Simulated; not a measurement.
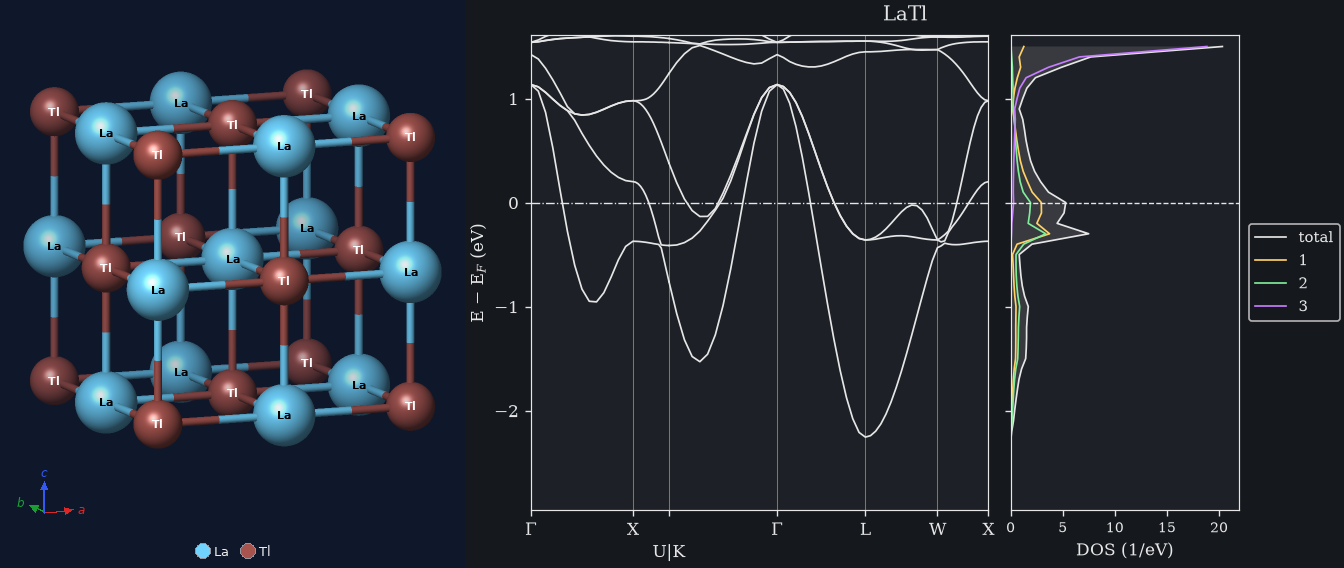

Band structure and density of states, beside the structure. Energies are counted from the Fermi level. The partial curves are projected on Löwdin-orthogonalised atomic shells.

Structure: LaTl, space group Fm-3m, 2 atoms in the cell; a = 4.69 Å, b = 4.69 Å, c = 4.69 Å, α = 60.00°, β = 60.00°, γ = 60.00°.

DFT PBE, scalar-relativistic, plane waves, PAW, no spin polarisation, 14×14×14 k mesh, 420 eV cutoff, Gaussian smearing of 0.1 eV.

Q: Assign each number in the legend. The candidates: La 4f, La 5d, Tl 6p.

A: 1 is La 5d; 2 is Tl 6p; 3 is La 4f.

Q: Does this material conduct, going by its bands?

A: A metal: 3 bands cross the Fermi level along this path.

The structure is an invented one, so it need not be a known or stable phase. Spin-orbit coupling is left out, which matters for Tl. The run has no spin polarisation, and a density of states this high at the Fermi level may favour a magnetic state.

The PBE single point behind this (2 atoms in its input) needed 25 s of wall time on one thread of Arm Neoverse V1, with a peak memory of 0.43 GiB. The host was shared with other jobs. The program was a development build.
